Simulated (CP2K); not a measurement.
**TiOF2 (SMILES [O]=[Ti]([F])[F]) at PM6**

Aim: the vertical electron affinity of TiOF2 at PM6, from 2 runs. 

The calculation is run with CP2K 2026.2.

4 further runs of the same task are left out: 2 that didn't finish, 2 set aside as unsound or not needed.

### 1 The structure to begin with

The species is TiOF2 (4 atoms), meant as a singlet with charge 0. SMILES: `[O]=[Ti]([F])[F]`. Geometry: a GFN2-xTB relaxation, a rough one for these elements and not checked as a minimum.

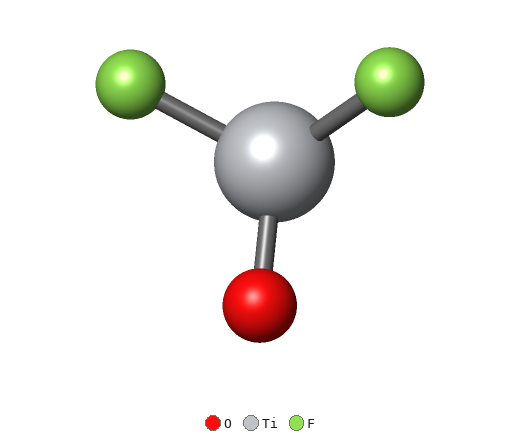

Viewed from a chosen angle; oxygen red, titanium light grey, fluorine green.

### 2 The energy at PM6

run.inp reads:

```
&global
    project run
    run_type ENERGY
    print_level MEDIUM
&end global

&force_eval
    method QS
    &dft
        ! Quickstep
        &qs
            method PM6
            eps_default 1.0E-10
            &se
                &coulomb
                    cutoff [angstrom] 50
                    rc_range [angstrom] 0
                &end coulomb
                &exchange
                    cutoff [angstrom] 50
                    rc_range [angstrom] 0
                &end exchange
            &end se
        &end qs
        &poisson
            periodic NONE
            poisson_solver ANALYTIC
        &end poisson
        ! SCF settings
        &scf
            scf_guess ATOMIC
            eps_scf 1.0E-07
            max_scf 30
            &ot
                minimizer DIIS
                preconditioner FULL_ALL
            &end ot
            &outer_scf
                eps_scf 1.0E-07
                max_scf 8
            &end outer_scf
        &end scf
        &print
            &moments
                periodic F
                reference COM
                max_moment 1
            &end moments
            &mo_cubes
                nlumo 3
                nhomo -1
                write_cube F
            &end mo_cubes
            &hirshfeld OFF
            &end hirshfeld
        &end print
    &end dft
    &subsys
        &cell
            abc 9.5 10.4 10.6
            periodic NONE
        &end cell
        &coord
            O      0.126060     0.507440     1.465250
            Ti    -0.303530    -0.166110     0.083020
            F      0.833410    -1.354510    -0.428040
            F     -0.655940     1.013190    -1.120230
        &end coord
        &topology
            &center_coordinates
            &end center_coordinates
        &end topology
    &end subsys
&end force_eval
```

Run with:

```
$ OMP_NUM_THREADS=1 cp2k.psmp run.inp > run.out
```

Standard output:

```text
CP2K| version string:                                       CP2K version 2026.2
[...]
 GLOBAL| Method name                                                        CP2K
[...]
 GLOBAL| Run type                                                         ENERGY
[...]
                             - Atoms:                                          4
[...]
                             - Spherical basis functions:                     21
[...]
 Number of electrons:                                                         24
[...]
     1 OT DIIS     0.15E+00    0.0     0.36962181       -44.2990185402 -4.43E+01
[...]
     7 OT DIIS     0.15E+00    0.0     0.00000009       -47.9755808716 -5.16E-12
  *** SCF run converged in     7 steps ***
  Core-core repulsion energy [eV]:                           1114.51971407720180
  Core Hamiltonian energy [eV]:                             -2221.98625245118774
  Two-electron integral energy [eV]:                         -396.03081692977628
  Electronic energy [eV]:                                   -2420.00166091607616
  Total energy [eV]:                                        -1305.48194683887414
  Atomic reference energy [eV]:                              1295.99350517866287
  Heat of formation [kcal/mol]:                              -218.80868009165542
[...]
 SE_DIPOLE| Moment [Debye]          3.13657796       2.32941370       1.24672963
 SE_DIPOLE| Derivative [a.u.]       0.00000000       0.00000000       0.00000000
 *** WARNING in qs_scf_post_se.F:140 :: Printing of MO cube files not ***
 *** implemented for Semi-Empirical method.                           ***
 ENERGY| Total FORCE_EVAL ( QS ) energy [hartree]            -47.975580871618625
[...]
```

It took 1.1 s on 1 thread of Intel Xeon 6975P-C (Granite Rapids), shared host; peak memory 0.19 GiB.

### 3 The doublet anion, same level

mol.inp reads:

```
&FORCE_EVAL
  METHOD QUICKSTEP
  &DFT
    CHARGE -1
    MULTIPLICITY 2
    UKS T
    &QS
      METHOD PM6
      EPS_DEFAULT 1.0E-10
      &SE
        &COULOMB
          CUTOFF [angstrom] 50
          RC_RANGE [angstrom] 0
        &END COULOMB
        &EXCHANGE
          CUTOFF [angstrom] 50
          RC_RANGE [angstrom] 0
        &END EXCHANGE
      &END SE
    &END QS
    &POISSON
      PERIODIC NONE
      POISSON_SOLVER ANALYTIC
    &END POISSON
    &SCF
      SCF_GUESS ATOMIC
      EPS_SCF 1.0E-07
      MAX_SCF 50
      &OT
        MINIMIZER DIIS
        PRECONDITIONER FULL_SINGLE_INVERSE
      &END OT
      &OUTER_SCF
        EPS_SCF 1.0E-07
        MAX_SCF 8
      &END OUTER_SCF
    &END SCF
    &PRINT
      &MOMENTS
        PERIODIC F
        REFERENCE COM
        MAX_MOMENT 1
      &END MOMENTS
      &MO_CUBES
        NLUMO 3
        NHOMO -1
        WRITE_CUBE F
      &END MO_CUBES
      &HIRSHFELD OFF
      &END HIRSHFELD
    &END PRINT
  &END DFT
  &SUBSYS
    &CELL
      ABC 9.5 10.4 10.6
      PERIODIC NONE
    &END CELL
    &COORD
      O      0.126060     0.507440     1.465250
      Ti    -0.303530    -0.166110     0.083020
      F      0.833410    -1.354510    -0.428040
      F     -0.655940     1.013190    -1.120230
    &END COORD
    &TOPOLOGY
      &CENTER_COORDINATES
      &END CENTER_COORDINATES
    &END TOPOLOGY
  &END SUBSYS
&END FORCE_EVAL

&GLOBAL
  PROJECT mol
  RUN_TYPE ENERGY
  PRINT_LEVEL MEDIUM
&END GLOBAL
```

Run with:

```
$ OMP_NUM_THREADS=1 cp2k.psmp -i mol.inp -o mol.out
```

Standard output:

```text
CP2K| version string:                                       CP2K version 2026.2
[...]
 GLOBAL| Method name                                                        CP2K
[...]
 GLOBAL| Run type                                                         ENERGY
[...]
                             - Atoms:                                          4
[...]
                             - Spherical basis functions:                     21
[...]
 Number of electrons:                                                         13
[...]
     1 OT DIIS     0.80E-01    0.0     0.16893207       -44.6145256905 -4.46E+01
[...]
     5 OT DIIS     0.80E-01    0.0     0.00000010       -48.0704969589 -8.72E-12
  *** SCF run converged in     5 steps ***
  Core-core repulsion energy [eV]:                           1114.51971407720180
  Core Hamiltonian energy [eV]:                             -2250.55623421082601
  Two-electron integral energy [eV]:                         -344.05644957996429
  Electronic energy [eV]:                                   -2422.58445900080824
  Total energy [eV]:                                        -1308.06474492360644
  Atomic reference energy [eV]:                              1295.99350517866287
  Heat of formation [kcal/mol]:                              -278.36942358375046
[...]
 SE_DIPOLE| Moment [Debye]          1.87873359       1.73197918       1.90657576
 SE_DIPOLE| Derivative [a.u.]       0.00000000       0.00000000       0.00000000
 *** WARNING in qs_scf_post_se.F:140 :: Printing of MO cube files not ***
 *** implemented for Semi-Empirical method.                           ***
 ENERGY| Total FORCE_EVAL ( QS ) energy [hartree]            -48.070496958883702
[...]
```

Wall time 4.8 s (1 thread of Intel Xeon 6975P-C (Granite Rapids), shared host); peak memory 0.19 GiB.

### 4 What came out

At PM6:

| quantity | value |
| --- | --- |
| singlet TiOF2: total energy | -47.97558 Eh |
| singlet TiOF2: dipole moment | 4.10 D |
| singlet TiOF2: heat of formation | -218.8 kcal/mol |
| doublet anion: total energy | -48.07050 Eh |
| doublet anion: heat of formation | -278.4 kcal/mol |
| vertical electron affinity (to the doublet anion) | 2.583 eV |

**Reading.** At fixed nuclei the extra electron is bound by 2.58 eV (60 kcal/mol). A minimal valence basis can't be trusted even for the sign of an electron affinity.
